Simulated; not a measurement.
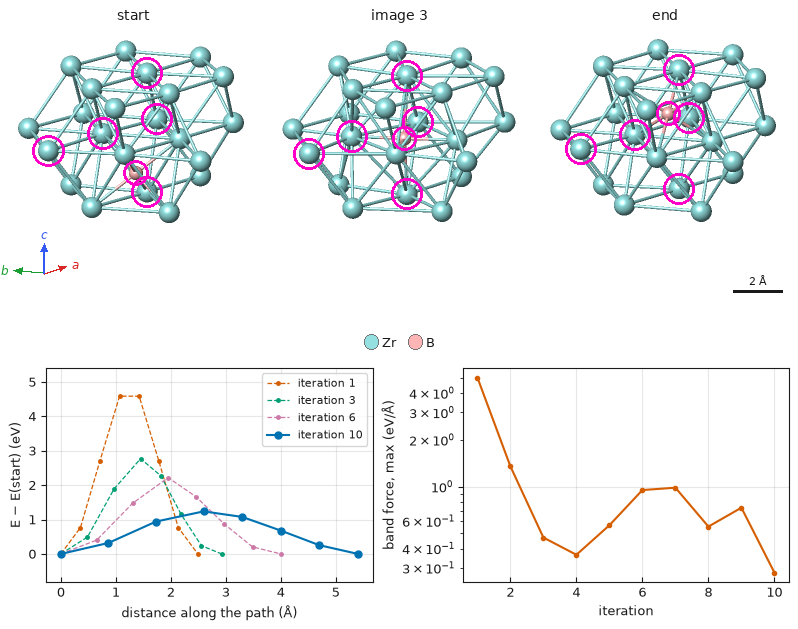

A search for the minimum-energy path of Zr with an interstitial B (13 atoms in the cell) by the nudged elastic band. Images are numbered from 0 (start) to 7 (end). The plot follows the band through its iterations. The picture is a ball-and-stick view of the atoms within 4.9 Å of the middle of the path, seen from a free direction. The atoms that move most are ringed. Bonds to atoms that aren't drawn are left out.

Computed with DFT PBE-D3(BJ), scalar-relativistic, plane waves, PAW. Settings: plane-wave cutoff 420 eV; k-point mesh 4 × 3 × 4; Gaussian smearing 0.05 eV; 6 movable images; climbing image from the first iteration; force threshold 0.05 eV/Å; iteration limit 10.

Question: Judge this run.

Answer: The result isn't final. The band hadn't converged when the run stopped after 10 iterations. The largest component of the band force went from 5 to 0.28 eV/Å. The barrier read from it is provisional: over the last two iterations the highest image moved from 1.52 eV to 1.24 eV. The first iteration put the highest image at 4.59 eV. The barrier is about 1.24 eV in both directions, with image 3 at the top; the ends have nearly the same energy.

Limits of the set-up: the periodic images lie only 5.1 Å apart, so the values are limited by the cell's size.

Cost: 20 min on 4 threads of Arm Neoverse V2, with other jobs on the host, peak memory 3.4 GiB.
